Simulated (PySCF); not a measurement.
# YH12O6 (+3): NMR shieldings

Wanted: NMR shieldings for YH12O6 (+3) (`[OH2]->[Y+3](<-[OH2])(<-[OH2])(<-[OH2])(<-[OH2])<-[OH2]`).

Computed with PySCF 2.14.0 and routines of our own; the level stands in each step. Atoms count from 0.

## Step 1: The system as given

19 atoms, charge 3, multiplicity 1; geometry from: GFN2-xTB.

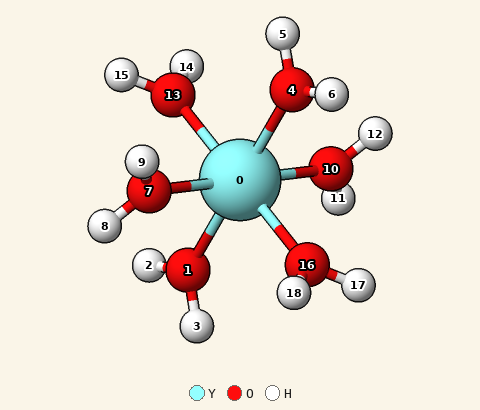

The starting geometry (yttrium teal, oxygen red, hydrogen white); sticks join atoms by distance alone.

## Step 2: NMR shieldings: PBE/pcJ-1 Y:dyall-v2z, spin-free

What the job is given:

```
{"job": {"xc": "PBE", "basis": {"default": "pcJ-1", "Y": "dyall-v2z"}, "rel": "sf", "two": true, "kind": "hnmr"}, "charge": 3, "multiplicity": 1}
Y      0.000500    -0.000160    -0.000040
O      0.161210     0.162940     2.127850
H      0.143490     0.973320     2.676580
H      0.277150    -0.553350     2.785060
O     -0.158710    -0.164030    -2.127450
H     -0.259270     0.553370    -2.785800
H     -0.159080    -0.975660    -2.674230
O      2.127850     0.163700    -0.162990
H      2.785580     0.273250     0.553320
H      2.676070     0.147840    -0.973280
O     -2.127350    -0.158760     0.163460
H     -2.675350    -0.153240     0.974190
H     -2.784550    -0.267960    -0.553870
O     -0.164760     2.127340    -0.159710
H     -0.976630     2.673790    -0.155340
H      0.551410     2.786220    -0.264510
O      0.163050    -2.127860     0.159190
H     -0.553140    -2.783900     0.275290
H      0.972510    -2.676850     0.142280
```

Level: PBE/pcJ-1 Y:dyall-v2z GIAO NMR shielding, X2C without spin-orbit coupling but with the spin-dependent field terms, Gaussian nuclei, gas phase.

The run is started by

```
$ OMP_NUM_THREADS=1 python heavy_run.py task.json out
```

This one command runs all jobs of the session in turn.

Output:

```text
spin-free SCF
coarse grid: 68752 points
cycle   1  E = -3841.7210205852  dE =  1.922e+00  |g| = 1.764e+00  |ddm| = 3.392e+00
cycle   2  E = -3840.7070950811  dE =  1.014e+00  |g| = 2.963e+00  |ddm| = 2.554e+00
cycle   3  E = -3842.2389456668  dE = -1.532e+00  |g| = 3.027e-01  |ddm| = 1.753e+00
cycle   4  E = -3842.2543743910  dE = -1.543e-02  |g| = 1.009e-01  |ddm| = 2.374e-01
cycle   5  E = -3842.2558669657  dE = -1.493e-03  |g| = 1.549e-02  |ddm| = 6.383e-02
cycle   6  E = -3842.2558819001  dE = -1.493e-05  |g| = 2.330e-03  |ddm| = 5.878e-03
cycle   7  E = -3842.2558829338  dE = -1.034e-06  |g| = 6.539e-04  |ddm| = 1.900e-03
final grid: 145760 points
cycle   8  E = -3842.2563538500  dE = -2.003e-06  |g| = 4.717e-03  |ddm| = 4.066e-03
cycle   9  E = -3842.2563531982  dE =  6.519e-07  |g| = 2.344e-03  |ddm| = 1.595e-03
cycle  10  E = -3842.2563527862  dE =  4.120e-07  |g| = 2.837e-03  |ddm| = 2.269e-03
cycle  11  E = -3842.2563540928  dE = -1.307e-06  |g| = 9.397e-05  |ddm| = 1.236e-03
cycle  12  E = -3842.2563540944  dE = -1.623e-09  |g| = 1.442e-05  |ddm| = 6.562e-05
converged SCF energy = -3842.2563540944
two-component SCF
cycle   1  E = -3842.2563540942  dE = -3.842e+03  |FDS-SDF| = 1.442e-05
cycle   2  E = -3842.2563540941  dE =  5.912e-11  |FDS-SDF| = 2.364e-05
converged, E = -3842.2563540941

Field gradients (au) and densities at the nuclei (bohr^-3)
atom        Vxx        Vyy        Vzz        centre      nuclear mean
  0 Y     -0.0204    -0.0219     0.0424      66361.481      65540.109
  1 O      0.2481     1.2735    -1.5216        311.145        311.134
  2 H     -0.1619    -0.2237     0.3855          0.428          0.428
  3 H     -0.1617    -0.2234     0.3852          0.428          0.428
  4 O      0.2471     1.2737    -1.5208        311.144        311.134
  5 H     -0.1619    -0.2236     0.3855          0.428          0.428
  6 H     -0.1622    -0.2240     0.3862          0.428          0.428
  7 O      0.2479     1.2728    -1.5207        311.144        311.134
  8 H     -0.1622    -0.2240     0.3862          0.428          0.428
  9 H     -0.1624    -0.2243     0.3867          0.428          0.428
 10 O      0.2476     1.2736    -1.5213        311.144        311.134
 11 H     -0.1622    -0.2240     0.3863          0.428          0.428
 12 H     -0.1618    -0.2234     0.3852          0.428          0.428
 13 O      0.2478     1.2730    -1.5208        311.144        311.134
 14 H     -0.1621    -0.2239     0.3861          0.428          0.428
 15 H     -0.1620    -0.2237     0.3858          0.428          0.428
 16 O      0.2474     1.2731    -1.5205        311.143        311.133
 17 H     -0.1628    -0.2247     0.3875          0.429          0.429
 18 H     -0.1627    -0.2246     0.3873          0.429          0.429
without picture change
  0 Y                            0.0439                    124028.753

Core orbital energies (eV)
atom   shell        mean    spread
  0 Y  1s       -16855.286   0.000
  0 Y  2s        -2319.688   0.000
  0 Y  3s         -379.681   0.000
  0 Y  4s          -59.465   0.000
  0 Y  2p1/2     -2066.685   0.000
  0 Y  2p3/2     -2066.685   0.000
  0 Y  3p1/2      -297.561   0.000
  0 Y  3p3/2      -297.560   0.000
  0 Y  4p1/2       -39.640   0.000
  0 Y  4p3/2       -39.638   0.000
  0 Y  3d3/2      -162.215   0.000
  0 Y  3d5/2      -162.212   0.001

Shielding tensors (ppm)
atom      isotropic    diamagn.    paramagn.     s11        s22        s33       span
  0 Y      2712.71     3422.32     -709.62    2708.53    2714.71    2714.89       6.36
  1 O       257.46      387.15     -129.70     192.57     261.98     317.82     125.26
  2 H        25.68       26.35       -0.67      18.34      20.67      38.03      19.69
  3 H        25.68       26.35       -0.68      18.32      20.69      38.02      19.70
  4 O       257.42      387.16     -129.75     192.40     261.98     317.87     125.47
  5 H        25.68       26.36       -0.68      18.32      20.69      38.02      19.69
  6 H        25.69       26.36       -0.68      18.35      20.68      38.04      19.70
  7 O       257.52      387.15     -129.63     192.50     262.13     317.94     125.45
  8 H        25.69       26.37       -0.68      18.33      20.69      38.04      19.71
  9 H        25.70       26.37       -0.67      18.35      20.68      38.05      19.70
 10 O       257.52      387.16     -129.65     192.65     262.02     317.88     125.24
 11 H        25.69       26.37       -0.67      18.35      20.67      38.05      19.71
 12 H        25.68       26.36       -0.68      18.33      20.69      38.02      19.69
 13 O       257.44      387.15     -129.71     192.44     262.04     317.83     125.39
 14 H        25.69       26.36       -0.67      18.34      20.68      38.04      19.70
 15 H        25.68       26.36       -0.68      18.32      20.69      38.03      19.70
 16 O       257.75      387.16     -129.41     192.83     262.26     318.16     125.33
 17 H        25.71       26.40       -0.69      18.35      20.71      38.07      19.72
 18 H        25.71       26.38       -0.68      18.36      20.68      38.08      19.72
```

It took 3 min on 1 thread of Intel Xeon 6975P-C, shared host; peak memory 2.1 GiB.

## Step 3: NMR shieldings: PBE/pcJ-1 Y:dyall-v2z, non-relativistic

Settings changed since step 2:

```diff
@@ -1,2 +1,2 @@
-{"job": {"xc": "PBE", "basis": {"default": "pcJ-1", "Y": "dyall-v2z"}, "rel": "sf", "two": true, "kind": "hnmr"}, "charge": 3, "multiplicity": 1}
+{"job": {"xc": "PBE", "basis": {"default": "pcJ-1", "Y": "dyall-v2z"}, "rel": "nr", "kind": "hnmr"}, "charge": 3, "multiplicity": 1}
 Y      0.000500    -0.000160    -0.000040
```

Level: PBE/pcJ-1 Y:dyall-v2z GIAO NMR shielding, non-relativistic, Gaussian nuclei, gas phase.

Output:

```text
non-relativistic SCF
coarse grid: 68752 points
cycle   1  E = -3789.9238993195  dE = -3.845e+01  |g| = 4.005e+00  |ddm| = 3.421e+00
cycle   2  E = -3788.9244423429  dE =  9.995e-01  |g| = 3.100e+00  |ddm| = 2.463e+00
cycle   3  E = -3789.8813566322  dE = -9.569e-01  |g| = 1.965e+00  |ddm| = 2.402e+00
cycle   4  E = -3790.4702744429  dE = -5.889e-01  |g| = 2.226e-01  |ddm| = 7.996e-01
cycle   5  E = -3790.4790432038  dE = -8.769e-03  |g| = 9.777e-02  |ddm| = 2.397e-01
cycle   6  E = -3790.4809361755  dE = -1.893e-03  |g| = 1.977e-02  |ddm| = 7.595e-02
cycle   7  E = -3790.4809562226  dE = -2.005e-05  |g| = 2.558e-03  |ddm| = 7.643e-03
cycle   8  E = -3790.4809572193  dE = -9.966e-07  |g| = 8.068e-04  |ddm| = 1.306e-03
final grid: 145760 points
cycle   9  E = -3790.4812814587  dE = -1.944e-07  |g| = 1.628e-03  |ddm| = 4.099e-03
cycle  10  E = -3790.4812802874  dE =  1.171e-06  |g| = 3.110e-03  |ddm| = 2.046e-03
cycle  11  E = -3790.4812818676  dE = -1.580e-06  |g| = 5.186e-05  |ddm| = 1.375e-03
cycle  12  E = -3790.4812818677  dE = -7.094e-11  |g| = 4.730e-05  |ddm| = 3.966e-05
converged SCF energy = -3790.4812818677
check of the scalar solution
cycle   1  E = -3790.4812818677  dE = -3.790e+03  |FDS-SDF| = 4.730e-05
cycle   2  E = -3790.4812818668  dE =  9.049e-10  |FDS-SDF| = 8.999e-05
converged, E = -3790.4812818668

Field gradients (au) and densities at the nuclei (bohr^-3)
atom        Vxx        Vyy        Vzz        centre      nuclear mean
  0 Y     -0.0192    -0.0206     0.0398      40955.713      40864.673
  1 O      0.2396     1.2716    -1.5112        308.554        308.541
  2 H     -0.1622    -0.2237     0.3860          0.428          0.428
  3 H     -0.1621    -0.2235     0.3856          0.428          0.428
  4 O      0.2386     1.2718    -1.5104        308.553        308.540
  5 H     -0.1623    -0.2237     0.3859          0.428          0.428
  6 H     -0.1625    -0.2241     0.3866          0.428          0.428
  7 O      0.2394     1.2709    -1.5103        308.553        308.540
  8 H     -0.1626    -0.2240     0.3866          0.428          0.428
  9 H     -0.1627    -0.2243     0.3871          0.429          0.429
 10 O      0.2391     1.2718    -1.5109        308.553        308.540
 11 H     -0.1626    -0.2241     0.3867          0.428          0.428
 12 H     -0.1621    -0.2235     0.3856          0.428          0.428
 13 O      0.2393     1.2711    -1.5104        308.554        308.541
 14 H     -0.1625    -0.2240     0.3865          0.428          0.428
 15 H     -0.1624    -0.2238     0.3862          0.428          0.428
 16 O      0.2389     1.2712    -1.5101        308.553        308.540
 17 H     -0.1632    -0.2248     0.3880          0.429          0.429
 18 H     -0.1630    -0.2247     0.3877          0.429          0.429

Core orbital energies (eV)
atom   shell        mean    spread
  0 Y  1s       -16514.633   0.000
  0 Y  2s        -2239.129   0.000
  0 Y  3s         -365.500   0.000
  0 Y  4s          -57.560   0.000
  0 Y  2p        -2047.200   0.000
  0 Y  3p         -294.320   0.001
  0 Y  4p          -39.428   0.002
  0 Y  3d         -165.045   0.004

Shielding tensors (ppm)
atom      isotropic    diamagn.    paramagn.     s11        s22        s33       span
  0 Y      2278.36     3610.94    -1332.58    2274.25    2280.33    2280.49       6.24
  1 O       250.33      389.23     -138.90     180.07     257.03     313.90     133.83
  2 H        25.63       26.36       -0.73      18.41      20.68      37.81      19.40
  3 H        25.63       26.36       -0.73      18.40      20.69      37.80      19.40
  4 O       250.29      389.24     -138.96     179.89     257.02     313.94     134.05
  5 H        25.63       26.37       -0.74      18.40      20.69      37.80      19.40
  6 H        25.64       26.37       -0.73      18.42      20.68      37.82      19.40
  7 O       250.40      389.23     -138.83     179.99     257.18     314.02     134.02
  8 H        25.64       26.38       -0.74      18.40      20.70      37.82      19.42
  9 H        25.65       26.38       -0.73      18.42      20.69      37.83      19.41
 10 O       250.40      389.24     -138.84     180.16     257.08     313.96     133.80
 11 H        25.64       26.37       -0.73      18.42      20.68      37.83      19.41
 12 H        25.63       26.37       -0.74      18.40      20.70      37.80      19.40
 13 O       250.33      389.23     -138.90     179.96     257.12     313.92     133.96
 14 H        25.64       26.37       -0.73      18.41      20.69      37.82      19.40
 15 H        25.63       26.37       -0.74      18.39      20.70      37.81      19.41
 16 O       250.64      389.24     -138.60     180.36     257.32     314.25     133.89
 17 H        25.66       26.40       -0.74      18.42      20.72      37.84      19.42
 18 H        25.66       26.39       -0.73      18.43      20.68      37.86      19.43
```

Wall time 47 s (1 thread of Intel Xeon 6975P-C, shared host); peak memory 1.9 GiB.

## Step 4: NMR shieldings: GIAO PBE/pcJ-1 Y:def2-TZVP, core potentials from Rb on, else non-relativistic

Settings changed since step 3:

```diff
@@ -1,2 +1,2 @@
-{"job": {"xc": "PBE", "basis": {"default": "pcJ-1", "Y": "dyall-v2z"}, "rel": "nr", "kind": "hnmr"}, "charge": 3, "multiplicity": 1}
+{"job": {"xc": "PBE", "basis": {"default": "pcJ-1", "Y": "def2-TZVP"}, "rel": "ecp", "pop": false, "kind": "hnmr"}, "charge": 3, "multiplicity": 1}
 Y      0.000500    -0.000160    -0.000040
```

Level: GIAO PBE/pcJ-1 Y:def2-TZVP NMR shielding, scalar-relativistic core potentials on the heavy atoms, no spin-orbit coupling, gas phase.

Output:

```text
coarse grid: 68752 points
cycle   1  E = -494.2938862600  dE = -1.911e+00  |g| = 2.336e+00  |ddm| = 4.862e+00
cycle   2  E = -493.5490255185  dE =  7.449e-01  |g| = 3.109e+00  |ddm| = 4.738e+00
cycle   3  E = -495.4686397237  dE = -1.920e+00  |g| = 7.954e-01  |ddm| = 3.033e+00
cycle   4  E = -495.5756000819  dE = -1.070e-01  |g| = 2.483e-01  |ddm| = 6.193e-01
cycle   5  E = -495.5854643276  dE = -9.864e-03  |g| = 2.517e-02  |ddm| = 1.144e-01
cycle   6  E = -495.5855765608  dE = -1.122e-04  |g| = 3.555e-03  |ddm| = 2.246e-02
cycle   7  E = -495.5855786714  dE = -2.111e-06  |g| = 9.432e-04  |ddm| = 2.467e-03
final grid: 145760 points
cycle   8  E = -495.5858259942  dE = -2.514e-09  |g| = 1.792e-03  |ddm| = 3.753e-03
cycle   9  E = -495.5858245304  dE =  1.464e-06  |g| = 3.492e-03  |ddm| = 2.414e-03
cycle  10  E = -495.5858265173  dE = -1.987e-06  |g| = 4.008e-05  |ddm| = 1.598e-03
cycle  11  E = -495.5858265174  dE = -1.016e-10  |g| = 3.298e-05  |ddm| = 3.639e-05
cycle  12  E = -495.5858265176  dE = -1.742e-10  |g| = 2.971e-06  |ddm| = 1.567e-05
converged SCF energy = -495.5858265176

GIAO shielding tensors (ppm)
atom      isotropic    diamagn.    paramagn.     s11        s22        s33       span
  0 Y          nan         nan         nan        nan        nan        nan        nan
  1 O      256.447     390.754    -134.307    195.017    260.931    313.393    118.376
  2 H       25.714      26.165      -0.451     18.351     20.804     37.986     19.635
  3 H       25.709      26.164      -0.455     18.334     20.819     37.975     19.641
  4 O      256.410     390.770    -134.360    194.855    260.928    313.448    118.592
  5 H       25.709      26.169      -0.461     18.333     20.821     37.972     19.639
  6 H       25.719      26.177      -0.457     18.357     20.809     37.993     19.636
  7 O      256.510     390.752    -134.242    194.940    261.073    313.516    118.576
  8 H       25.719      26.176      -0.457     18.337     20.825     37.994     19.656
  9 H       25.728      26.182      -0.454     18.363     20.815     38.006     19.643
 10 O      256.508     390.766    -134.258    195.097    260.966    313.460    118.362
 11 H       25.723      26.179      -0.456     18.359     20.804     38.005     19.646
 12 H       25.710      26.170      -0.459     18.335     20.825     37.971     19.636
 13 O      256.424     390.750    -134.326    194.880    260.986    313.406    118.526
 14 H       25.720      26.173      -0.453     18.354     20.814     37.991     19.637
 15 H       25.713      26.169      -0.457     18.334     20.823     37.981     19.648
 16 O      256.740     390.771    -134.032    195.275    261.207    313.737    118.462
 17 H       25.741      26.207      -0.467     18.358     20.844     38.020     19.661
 18 H       25.739      26.196      -0.457     18.373     20.810     38.034     19.661
```

Run time: 53 s. Hardware: 1 thread of Intel Xeon 6975P-C, shared host; peak memory 1.5 GiB.

An atom whose core is replaced by a potential has no meaningful shielding, so its row holds no numbers.

## Step 5: Shieldings side by side

| run | Y0 | O4 | O1 | O7 | O10 | O16 | O13 | time |
| --- | --- | --- | --- | --- | --- | --- | --- | --- |
| step 2, PBE/pcJ-1 Y:dyall-v2z, spin-free with spin-dependent field terms | 2712.7 | 257.4 | 257.5 | 257.5 | 257.5 | 257.8 | 257.4 | 3 min |
| step 3, PBE/pcJ-1 Y:dyall-v2z, non-relativistic | 2278.4 | 250.3 | 250.3 | 250.4 | 250.4 | 250.6 | 250.3 | 47 s |
| step 4, GIAO PBE/pcJ-1 Y:def2-TZVP, core potentials from Rb on, else non-relativistic | – | 256.4 | 256.4 | 256.5 | 256.5 | 256.7 | 256.4 | 53 s |

## Step 6: Summary of results

```
                                                                                          quantity                                                                         value
             shieldings (step 2, PBE/pcJ-1 Y:dyall-v2z, spin-free with spin-dependent field terms)  Y0 2712.7, O1 257.5, O4 257.4, O7 257.5, O10 257.5, O13 257.4, O16 257.8 ppm
                                      shieldings (step 3, PBE/pcJ-1 Y:dyall-v2z, non-relativistic)  Y0 2278.4, O1 250.3, O4 250.3, O7 250.4, O10 250.4, O13 250.3, O16 250.6 ppm
shieldings (step 4, GIAO PBE/pcJ-1 Y:def2-TZVP, core potentials from Rb on, else non-relativistic)             O1 256.4, O4 256.4, O7 256.5, O10 256.5, O13 256.4, O16 256.7 ppm
```

The steps not marked spin–orbit leave spin-orbit coupling out. Y0 moves most between the runs, by 434 ppm; the labels say what changes from run to run. No run holds spin-orbit coupling, which is large for shieldings at and beside heavy atoms. The geometry comes from tight binding, which is rough for metal atoms, and these values hang on it.
